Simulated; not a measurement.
**Geometry relaxation, with input and output: Li**

The run: geometry relaxation of Li (P6₃/mmc, 2 atoms in the cell). Method and program: DFT, PBE, PAW with the program's earlier generated frozen-core files (soft_1), scalar-relativistic, PAW set soft_1, no spin polarisation.

The structure was built on a prototype by a generator; it need not be a known phase. It belongs to a series of runs on one base structure; here: cell and atoms relaxed from a first guess. Figures and captions count atoms from 1; the log counts them from 0 in places.

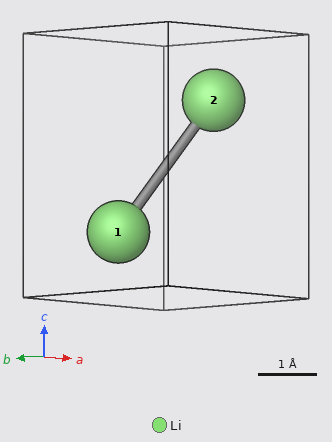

The input geometry (ball-and-stick view of the cell of the calculation, seen at an oblique angle; atoms are numbered from 1 in the order of the input). An atom can appear more than once, as a periodic image. Near neighbours in the periodic cell (some may lie outside the picture): Li has 12 Li at 2.85 to 2.86 Å.

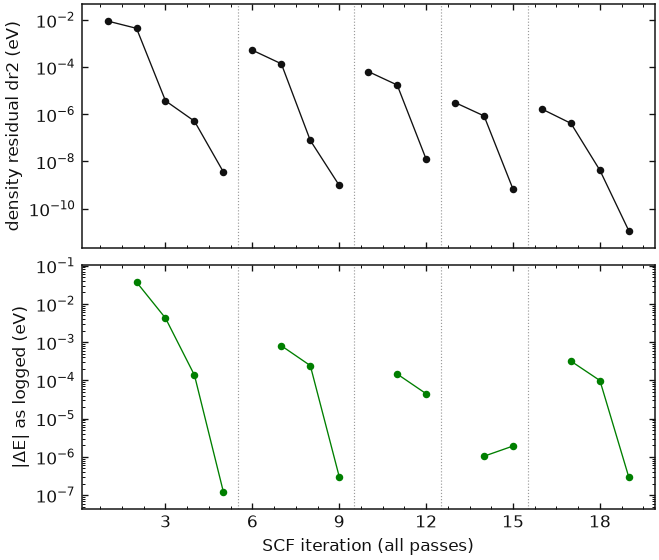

Convergence of the self-consistent field: density residual dr2 and size of the energy change against the SCF iteration. The dotted lines part the SCF passes of the relaxation: geometry steps, rejected trials and re-solves on a re-selected basis. The 5 passes take 3 to 5 iterations each, 19 in all.

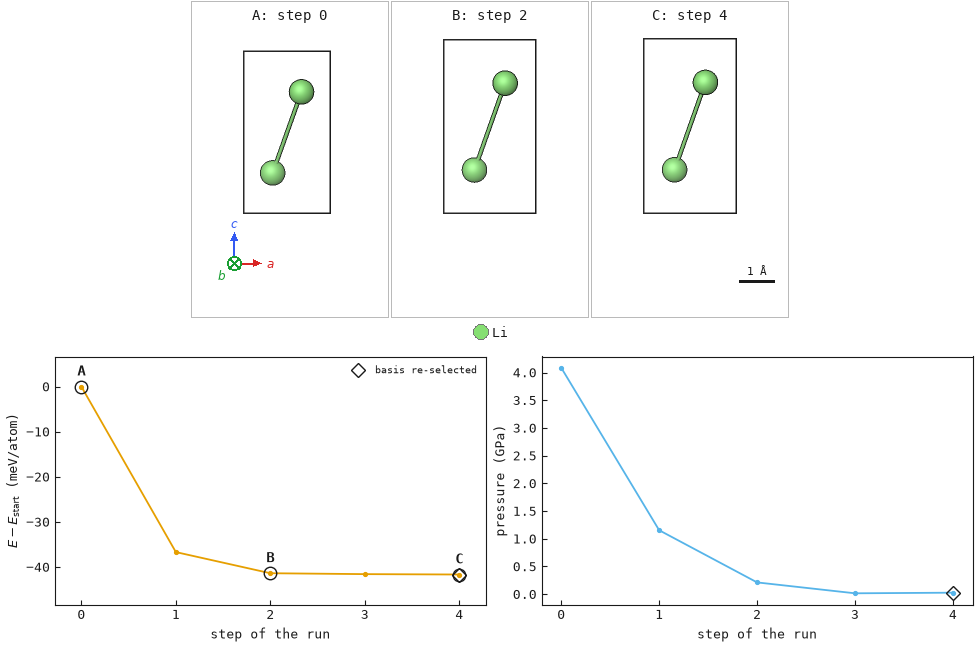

Frames of the relaxation (ball-and-stick view of the cell of the calculation, along the b axis) above the curves, on which the letters mark them (the first geometry is step 0 here and step 1 in the log).

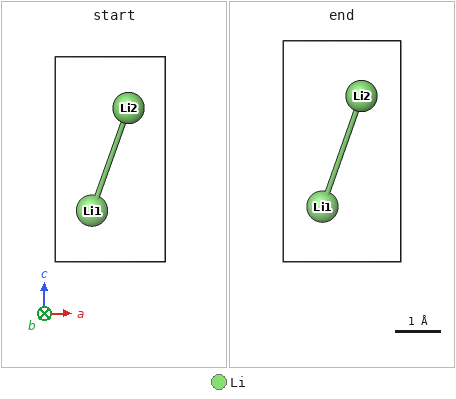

Before (left) and after (right) the relaxation, at one scale (ball-and-stick view of the cell of the calculation, along the b axis). No atom moves by more than 0.005 Å relative to the cell. The drawn cell changes as follows: a = b 2.860 → 3.054 Å (+6.8 %), c 4.634 → 4.994 Å (+7.8 %); the volume changes by +22.9 %. Distances before and after: Li1–Li2 2.845 → 3.057 Å, Li1–Li1 2.860 → 3.054 Å. The space group stays P6_3/mmc (No. 194). After 3 geometry steps the energy has fallen by 41.6 meV per atom. All forces vanish by symmetry, so only the cell relaxes. Pressure: 4.09 GPa at the start and 0.03 GPa at the end. A last SCF at the same geometry on a re-selected plane-wave basis shifts the energy by −0.1 meV per atom. (Atoms are counted from 1 in the order of the input.)

The input that produced these results follows, with the program's output.

**Input**
```yaml
crystal:
  lattice:
    - [2.8601932136, 0.0, 0.0]
    - [-1.4300966068, 2.4769999827, 0.0]
    - [0.0, 0.0, 4.6335130061]
  atoms:
    - { symbol: Li, position: [0.3333333333, 0.6666666667, 0.25] }
    - { symbol: Li, position: [0.6666666667, 0.3333333333, 0.75] }
kpoints:
  mp_grid: { grid: [16, 16, 9] }
scf:
  occupations: { method: fermi_dirac, width: 0.05 }
hamiltonian:
  xc: pbe
  pseudopotentials: { kind: paw, paw: { folder: soft_1 } }
output:
  forces: true
  stress: true
relax:
  f_tol: 0.005
  max_steps: 80
  cell: {}
```

Command:
```bash
dft run input.yaml --threads 1 --pin off --max-ram 2048MiB --backend cpu --events-out ev --progress --plain --runs-dir out
```

**Output**
```
Engine: dft, aarch64-unknown-linux-gnu
Pseudopotentials: kind: paw
Pseudopotential: Li, paw, valence charge 3, recommended cutoff 420 eV (normal), [file]
Functional definition: PBE
  parameter kappa = 0.804
  parameter beta = 0.06672455060314922
  exchange = pbe_x(kappa = kappa, mu = beta*pi^2/3)
  correlation = pbe_c(beta = beta)
Crystal: 2 atoms, lattice volume = 32.827 Å³
Basis set: ecut = 420 eV, 627 PW (Γ), exchange–correlation on 40×40×64 points (8 copies of the dense FFT grid, shifted against one another)
Bands: 7, of which v1, the nominal top of the filled ones, is band 3 counted from 1 (2 counted from 0)
Symmetry: 24 space group operations
Space group: P63/mmc (ITA 194), of the structure as read, at distance tolerance 3.2e-5 Å
k-points: 150 of 2304
Non-local potential: Li, projectors of the file, l = 0: 3, l = 1: 2, l = 2: 1
PAW form: soft (Blöchl's): semilocal exchange-correlation on the pseudo side does not see the compensation charge
PAW one-centre angular grid: Li, 110 points (default); XC on 96 Gauss nodes
Initial density: superposition of atomic densities (chi_scale 0.1, normalization cell)
Initial wavefunctions: pseudopotential atomic-orbital guess
Functional: x = pbe(κ = 0.804, μ = 0.2195149727645171), c = pbe(β = 0.06672455060314922)
SCF iter   1: F=—  HF=-409.342031 eV  |F-HF|=—  |Δ(HF+E_count)|=         —  Δρ=4.77e-3  dr2=9.05e-3  ethr=3.10e-3  ⟨swp⟩=4.2  Hψ=7236  notcnv=0
preconditioner: auto → none  [metal: Δε(μ)=0.026 eV  Ē_g=7.234 eV  σ=0.050 eV  W_gap=0.13  n_scr=2 (ndim 8)  ℏωp=9.2 eV  f_vac=0.000  D(μ)=0.79/eV (n_scr^D=2)  sad-step TF]
SCF iter   2: F=—  HF=-409.304727 eV  |F-HF|=—  |Δ(HF+E_count)|=   3.73e-2  Δρ=3.33e-3  dr2=4.44e-3  ethr=1.51e-4  ⟨swp⟩=2.6  Hψ=3157  notcnv=0  defer=3
SCF iter   3: F=—  HF=-409.300464 eV  |F-HF|=—  |Δ(HF+E_count)|=   4.26e-3  Δρ=1.36e-4  dr2=3.74e-6  ethr=7.40e-5  ⟨swp⟩=2.0  Hψ=2091  notcnv=0  defer=3
SCF iter   4: F=—  HF=-409.300328 eV  |F-HF|=—  |Δ(HF+E_count)|=   1.37e-4  Δρ=3.62e-5  dr2=5.12e-7  ethr=1.67e-9  ⟨swp⟩=4.5  Hψ=3016  notcnv=0
SCF iter   5: F=-409.300327 eV  HF=-409.300327 eV  |F-HF|=3.19e-9  |Δ(HF+E_count)|=   1.20e-7  Δρ=3.38e-6  dr2=3.57e-9  ethr=1.67e-9  ⟨swp⟩=3.0  Hψ=2438  notcnv=0
SCF 1 converged in 5 iterations: F = -409.300327 eV  dr2 = 3.57e-9
  greatest PAW one-centre occupation: 1.000 electrons in one spin orbital (limit 2), on the Li atom at site 1 (counted from 0), in its partial waves of l = 0
relax step   1: F+E_penalty+E_count = -409.30032743 eV  Δ(F+E_penalty+E_count) = +0.000e0 eV  max|allowed force component| = 1.156e-18 eV/Å  Δτ_max = 0.0000 Å  P = +4.086 GPa  Ω = 32.827 Å³  (5 SCF iters, dr2 threshold 1.00e-7 eV, accepted)
Crystal: 2 atoms, lattice volume = 37.540 Å³
Basis set: ecut = 420 eV, 713 PW (Γ), exchange–correlation on 40×40×64 points (8 copies of the dense FFT grid, shifted against one another)
Initial density: handed on by an earlier stage of this run
Initial wavefunctions: those handed on with the density
iter 1 solved again at ethr=8.75e-6 eV; its pass at ethr=3.10e-3 eV (dr2=5.25e-4 eV) is discarded
SCF iter   1: F=—  HF=-409.374761 eV  |F-HF|=—  |Δ(HF+E_count)|=         —  Δρ=1.08e-3  dr2=5.25e-4  ethr=8.75e-6  ⟨swp⟩=1.5  Hψ=10751  notcnv=0
preconditioner: auto → none  [metal: Δε(μ)=0.015 eV  Ē_g=6.688 eV  σ=0.050 eV  W_gap=0.08  n_scr=2 (ndim 8)  ℏωp=8.6 eV  f_vac=0.000  D(μ)=0.82/eV (n_scr^D=2)]
SCF iter   2: F=—  HF=-409.373954 eV  |F-HF|=—  |Δ(HF+E_count)|=   8.07e-4  Δρ=5.69e-4  dr2=1.39e-4  ethr=8.75e-6  ⟨swp⟩=1.9  Hψ=1421  notcnv=0
SCF iter   3: F=—  HF=-409.373710 eV  |F-HF|=—  |Δ(HF+E_count)|=   2.44e-4  Δρ=2.40e-5  dr2=7.81e-8  ethr=2.32e-6  ⟨swp⟩=2.0  Hψ=1507  notcnv=0
SCF iter   4: F=-409.373710 eV  HF=-409.373710 eV  |F-HF|=3.13e-9  |Δ(HF+E_count)|=   3.00e-7  Δρ=2.65e-6  dr2=9.62e-10  ethr=1.30e-9  ⟨swp⟩=3.7  Hψ=2567  notcnv=0
SCF 2 converged in 4 iterations: F = -409.373710 eV  dr2 = 9.62e-10
relax step   2: F+E_penalty+E_count = -409.37370991 eV  Δ(F+E_penalty+E_count) = -7.338e-2 eV  max|allowed force component| = 2.718e-17 eV/Å  Δτ_max = 0.0000 Å  P = +1.154 GPa  Ω = 37.540 Å³  energy of the carried Pulay correction = -1.441e-5 eV  (4 SCF iters, dr2 threshold 2.00e-7 eV, accepted)
Crystal: 2 atoms, lattice volume = 39.785 Å³
Basis set: ecut = 420 eV, 785 PW (Γ), exchange–correlation on 40×40×64 points (8 copies of the dense FFT grid, shifted against one another)
iter 1 solved again at ethr=1.10e-6 eV; its pass at ethr=3.10e-3 eV (dr2=6.58e-5 eV) is discarded
SCF iter   1: F=—  HF=-409.383278 eV  |F-HF|=—  |Δ(HF+E_count)|=         —  Δρ=3.66e-4  dr2=6.53e-5  ethr=1.10e-6  ⟨swp⟩=1.9  Hψ=10851  notcnv=0
preconditioner: auto → none  [metal: Δε(μ)=0.008 eV  Ē_g=6.454 eV  σ=0.050 eV  W_gap=0.04  n_scr=2 (ndim 8)  ℏωp=8.3 eV  f_vac=0.000  D(μ)=0.84/eV (n_scr^D=2)]
SCF iter   2: F=—  HF=-409.383131 eV  |F-HF|=—  |Δ(HF+E_count)|=   1.47e-4  Δρ=1.93e-4  dr2=1.75e-5  ethr=1.09e-6  ⟨swp⟩=2.0  Hψ=1506  notcnv=0
SCF iter   3: F=-409.383087 eV  HF=-409.383087 eV  |F-HF|=4.38e-8  |Δ(HF+E_count)|=   4.48e-5  Δρ=9.27e-6  dr2=1.25e-8  ethr=3.33e-9  ⟨swp⟩=2.9  Hψ=3738  notcnv=0
SCF 3 converged in 3 iterations: F = -409.383087 eV  dr2 = 1.25e-8
relax step   3: F+E_penalty+E_count = -409.38308662 eV  Δ(F+E_penalty+E_count) = -9.377e-3 eV  max|allowed force component| = 8.674e-18 eV/Å  Δτ_max = 0.0000 Å  P = +0.212 GPa  Ω = 39.785 Å³  energy of the carried Pulay correction = -2.062e-5 eV  (3 SCF iters, dr2 threshold 2.00e-7 eV, accepted)
Crystal: 2 atoms, lattice volume = 40.331 Å³
iter 1 solved again at ethr=5.76e-8 eV; its pass at ethr=3.10e-3 eV (dr2=3.45e-6 eV) is discarded
SCF iter   1: F=—  HF=-409.383488 eV  |F-HF|=—  |Δ(HF+E_count)|=         —  Δρ=8.08e-5  dr2=3.15e-6  ethr=5.76e-8  ⟨swp⟩=2.3  Hψ=10519  notcnv=0
preconditioner: auto → none  [metal: Δε(μ)=0.012 eV  Ē_g=6.402 eV  σ=0.050 eV  W_gap=0.06  n_scr=2 (ndim 8)  ℏωp=8.3 eV  f_vac=0.000  D(μ)=0.84/eV (n_scr^D=2)]
SCF iter   2: F=—  HF=-409.383487 eV  |F-HF|=—  |Δ(HF+E_count)|=   1.04e-6  Δρ=4.27e-5  dr2=8.53e-7  ethr=5.25e-8  ⟨swp⟩=2.0  Hψ=1506  notcnv=0
SCF iter   3: F=-409.383485 eV  HF=-409.383485 eV  |F-HF|=2.19e-9  |Δ(HF+E_count)|=   1.92e-6  Δρ=2.11e-6  dr2=6.67e-10  ethr=2.80e-9  ⟨swp⟩=2.0  Hψ=3470  notcnv=0
SCF 4 converged in 3 iterations: F = -409.383485 eV  dr2 = 6.67e-10
relax step   4: F+E_penalty+E_count = -409.38348516 eV  Δ(F+E_penalty+E_count) = -3.985e-4 eV  max|allowed force component| = 9.252e-18 eV/Å  Δτ_max = 0.0000 Å  P = +0.016 GPa  Ω = 40.331 Å³  energy of the carried Pulay correction = -2.207e-5 eV  (3 SCF iters, dr2 threshold 1.68e-7 eV, accepted)
Basis set: ecut = 420 eV, 785 PW (Γ), exchange–correlation on 48×48×72 points (8 copies of the dense FFT grid, shifted against one another)
Initial wavefunctions: pseudopotential atomic-orbital guess (no wavefunctions were taken with the density)
iter 1 solved again at ethr=2.70e-8 eV; its pass at ethr=3.10e-3 eV (dr2=1.62e-6 eV) is discarded
SCF iter   1: F=—  HF=-409.383234 eV  |F-HF|=—  |Δ(HF+E_count)|=         —  Δρ=4.14e-4  dr2=1.67e-6  ethr=2.70e-8  ⟨swp⟩=2.1  Hψ=10082  notcnv=0
preconditioner: auto → none  [metal: Δε(μ)=0.012 eV  Ē_g=6.401 eV  σ=0.050 eV  W_gap=0.06  n_scr=2 (ndim 8)  ℏωp=8.3 eV  f_vac=0.000  D(μ)=0.84/eV (n_scr^D=2)]
SCF iter   2: F=—  HF=-409.383553 eV  |F-HF|=—  |Δ(HF+E_count)|=   3.19e-4  Δρ=2.07e-4  dr2=4.13e-7  ethr=2.70e-8  ⟨swp⟩=2.5  Hψ=1468  notcnv=0
SCF iter   3: F=—  HF=-409.383652 eV  |F-HF|=—  |Δ(HF+E_count)|=   9.91e-5  Δρ=1.12e-5  dr2=4.21e-9  ethr=6.88e-9  ⟨swp⟩=2.0  Hψ=1537  notcnv=0
SCF iter   4: F=-409.383653 eV  HF=-409.383653 eV  |F-HF|=2.07e-11  |Δ(HF+E_count)|=   2.89e-7  Δρ=2.39e-7  dr2=1.13e-11  ethr=1.00e-12  ⟨swp⟩=3.7  Hψ=4127  notcnv=0
SCF 5 converged in 4 iterations: F = -409.383653 eV  dr2 = 1.13e-11
relax step   5: F+E_penalty+E_count = -409.38365269 eV  Δ(F+E_penalty+E_count) = -1.675e-4 eV  max|allowed force component| = 9.252e-18 eV/Å  Δτ_max = 0.0000 Å  P = +0.027 GPa  Ω = 40.331 Å³  stress off target by 4.56e-2 GPa  SCF on the basis re-selected at this cell (its energy is not comparable with the rows above)  (4 SCF iters)
basis re-selected at this cell: Δ(F+E_penalty+E_count) = -1.675e-4 eV, ΔP = +0.011 GPa vs the last step (what re-selecting the basis moved, of the pressure what is left beyond the Pulay correction that the steps carried, after the strain that the cell walked since its last selection, with what the two solves' SCF thresholds leave and, on support functions, any second-order correction that the steps lacked; it is no measure of the basis error at this ecutwfc). The dense FFT grid was sized anew with the basis: this SCF ran on 24×24×36 points, the steps before it on 20×20×32, so part of this shift can come from that change (see relax.cell in the input reference). This SCF's stress stands 4.56e-2 GPa from its target on what of the cell is left free (relax.cell.stress_tol is 5.00e-2 GPa) and its largest allowed force component is 9.25e-18 eV/Å (relax.f_tol is 5.00e-3 eV/Å): within both
SCF converged after 4 iterations
Free energy (F): -409.383653 eV
Harris-Foulkes:  -409.383653 eV  (|F-HF|=2.07e-11)
Internal energy: -409.376707 eV  (E = F + TS)
E sigma→0 (E₀):  -409.380180 eV
Entropy (-TS):   -0.006946 eV (-3.473 meV/atom)
Fermi energy:    1.015573 eV
--- Per-component energies (eV) ---
  E_band       = -182.611086
  E_kinetic    = 31.379077
  E_local      = -279.795565  (includes V_loc(G=0)·N_el)
  E_nonlocal   = -39.557885
  E_hartree    = 80.631405
  E_xc         = -16.476845
  E_vxc        = -21.256306  (∫ρ·V_xc dr)
  E_paw        = -48.042856  (= ΣΔE_a)
  E_vpaw       = -34.643721  (= ΣTr[D̂ρ^β])
  E_aug_tail   = 0.000510  (compensation charges beyond the density's cutoff)
  E_ewald      = -137.514547
  E_smearing   = -0.006946  (= −TS)
  E_closure    = -0.000000  (closes the sum)
  Σ components = -409.383653   (vs F -409.383653, Δ=0.00e0)
--- Forces (eV/Å), atoms counted from 1 ---
  atom   1  Li    -0.00000000     0.00000000     0.00000000
  atom   2  Li    -0.00000000    -0.00000000     0.00000000
  max |Σ_I F_I| component: 6.94e-18 eV/Å
--- Stress (GPa, compression-positive) ---
        0.017902       0.000000       0.000000
        0.000000       0.017902       0.000000
        0.000000       0.000000       0.045632
  P = ⅓ Tr σ = 0.0271 GPa (0.271 kbar)
--- Relaxed structure (4 steps of the walk, 4 accepted, 1 SCFs on fresh bases) ---
  F+E_penalty+E_count = -409.38365269 eV   max|allowed force component| = 9.252e-18 eV/Å   (the final SCF, on the basis selected at the relaxed cell)
  cell:  # Å, volume = 40.3306 Å³
    - [3.0537204079534614, 0.0, 0.0]
    - [-1.5268602039767307, 2.6445994493426768, 0.0]
    - [0.0, 0.0, 4.993965228378755]
  atoms:
    - { symbol: Li, position: [0.3333333333333333, 0.6666666666666666, 0.24999999999999997] }
    - { symbol: Li, position: [0.6666666666666666, 0.3333333333333333, 0.75] }
```

**Trajectory as extended XYZ (Å, eV, eV/Å), 5 frames, from step=1 to step=5**
```
2
Lattice="2.8602 0.0000 0.0000 -1.4301 2.4770 0.0000 0.0000 0.0000 4.6335" Properties=species:S:1:pos:R:3:forces:R:3 step=1 energy=-409.30033 pressure_GPa=4.09
Li    0.0000    1.6513    1.1584    0.0000   0.0000   0.0000
Li    1.4301    0.8257    3.4751    0.0000   0.0000   0.0000
2
Lattice="2.9867 0.0000 0.0000 -1.4933 2.5866 0.0000 0.0000 0.0000 4.8594" Properties=species:S:1:pos:R:3:forces:R:3 step=2 energy=-409.37371 pressure_GPa=1.15
Li    0.0000    1.7244    1.2148    0.0000   0.0000   0.0000
Li    1.4933    0.8622    3.6445    0.0000   0.0000   0.0000
2
Lattice="3.0416 0.0000 0.0000 -1.5208 2.6341 0.0000 0.0000 0.0000 4.9659" Properties=species:S:1:pos:R:3:forces:R:3 step=3 energy=-409.38309 pressure_GPa=0.21
Li    0.0000    1.7560    1.2415    0.0000   0.0000   0.0000
Li    1.5208    0.8780    3.7244    0.0000   0.0000   0.0000
2
Lattice="3.0537 0.0000 0.0000 -1.5269 2.6446 0.0000 0.0000 0.0000 4.9940" Properties=species:S:1:pos:R:3:forces:R:3 step=4 energy=-409.38349 pressure_GPa=0.02
Li    0.0000    1.7631    1.2485    0.0000   0.0000   0.0000
Li    1.5269    0.8815    3.7455    0.0000   0.0000   0.0000
2
Lattice="3.0537 0.0000 0.0000 -1.5269 2.6446 0.0000 0.0000 0.0000 4.9940" Properties=species:S:1:pos:R:3:forces:R:3 step=5 energy=-409.38365 pressure_GPa=0.03
Li    0.0000    1.7631    1.2485    0.0000   0.0000   0.0000
Li    1.5269    0.8815    3.7455    0.0000   0.0000   0.0000
```

**Summary**

| quantity | value |
| --- | --- |
| outcome | converged |
| space group (tolerance 0.01 Å) | P6₃/mmc (194) |
| electrons treated | 6 |
| free energy | −409.3837 eV |
| Fermi energy | 1.016 eV |
| pressure | 0.03 GPa |
| final volume | 40.33 Å³ |
| largest force (length of the vector) at the end | under 0.001 eV/Å |
| final cell | a = 3.054 Å, b = 3.054 Å, c = 4.994 Å, α = 90.00°, β = 90.00°, γ = 120.00° |
| hardware | 1 thread of Arm Neoverse V2, 24 GiB of memory available, shared host |
| wall time | 7.8 s |
| peak memory | 0.31 GiB |
